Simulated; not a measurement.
# BrGeH3 (SMILES [GeH3][Br]): what the fields show

The calculation's input:

```
crystal:
  periodic: [false, false, false]
  atoms:
    - {symbol: Br, position_ang: [-2.694280, -2.415784, -1.087879]}
    - {symbol: Ge, position_ang: [-1.419999, -0.475711, -1.318988]}
    - {symbol: H, position_ang: [-0.633040, -0.594861, -2.634284]}
    - {symbol: H, position_ang: [-2.393217, 0.713909, -1.353074]}
    - {symbol: H, position_ang: [-0.477998, -0.395571, -0.106667]}
basis:
  gaussian: {orbitals: def2-TZVPD}
hamiltonian: {xc: pbe0}
output: {forces: true, orbitals: {seedname: orbitals}}
```

Command:

```sh
dft run input.yaml --threads 1 --pin off --max-ram 2610MiB --events-out events.jsonl --progress --plain --runs-dir runs
```

Geometry: B3LYP-D3(BJ)/def2-SVP.

All numbers below come from an electronic-structure code, isolated molecule in a Gaussian basis; Kohn-Sham density functional theory, functional PBE0.

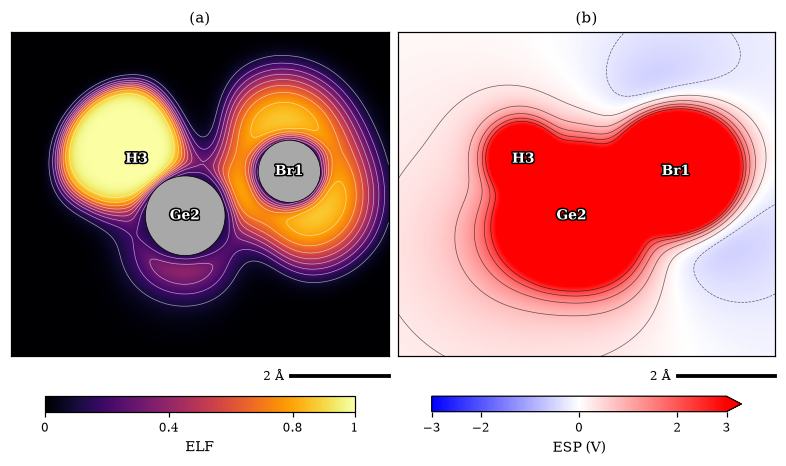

Figure 1. (a) ELF; (b) electrostatic potential on the plane of atoms Br1, Ge2 and H3. Grey discs cover the atomic cores in the ELF map.

Read the bonding off the picture.

Answer.
- The plane passes through Br, Ge and H nuclei.
- Ge–Br (2.33 Å): the ELF peaks at about 0.80 in the valence shell of Br, 1.0 Å from its nucleus, and is about 0.75 at the midpoint.
- Ge–H (1.54 Å): the ELF climbs to about 1 towards the hydrogen.
- The ELF also peaks beside Br1, away from the bonds: lone-pair regions.
- In this plane, outside the dense part of the molecule, the potential is most negative (−0.5 V) near Br1.

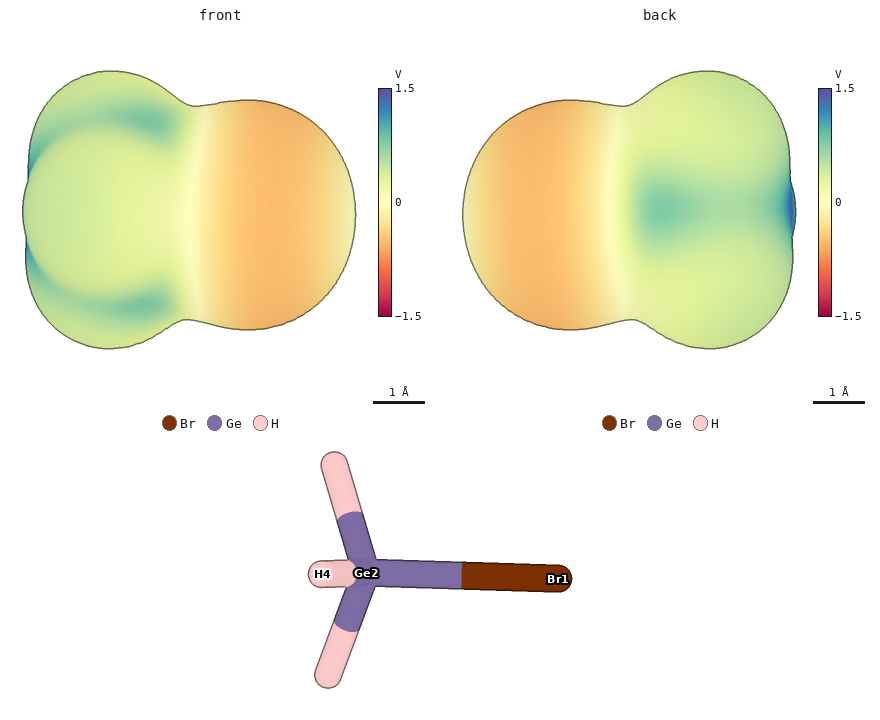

Figure 2. The molecular electrostatic potential painted on the density surface at 0.001 e/bohr³, seen from the front and from behind; the colour scale runs from red (negative) to blue (positive). The bare structure is drawn below in the same view.

Where is the surface potential most negative and most positive?

Answer. The most negative region (about −0.5 V) lies over Br1, the most positive (about +1.4 V) over Ge2.

What dipole moment does the calculation give?

Answer. Its dipole moment is 1.97 D.

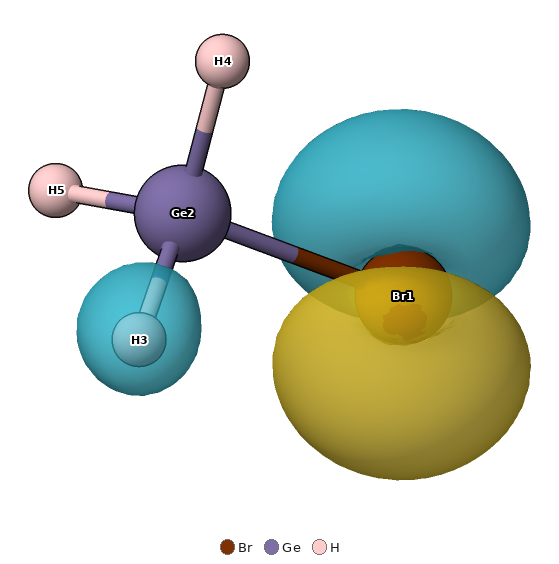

Figure 3. The HOMO at ±0.15 Å⁻³ᐟ² (yellow and cyan are the two phases), seen at a tilt.

Describe this orbital and give its energy.

Answer. Its weight (Hirshfeld) is mainly on Br1 (about 85 %) and Ge2 (about 10 %); largely a lone pair of Br1. It is one of a degenerate set, so its orientation is arbitrary. Its energy is −8.27 eV.

Timing: the run behind this (5 atoms in its input) took 14 s of wall time on one thread of AMD EPYC (Zen 3). The host was shared, and the program was a development build.
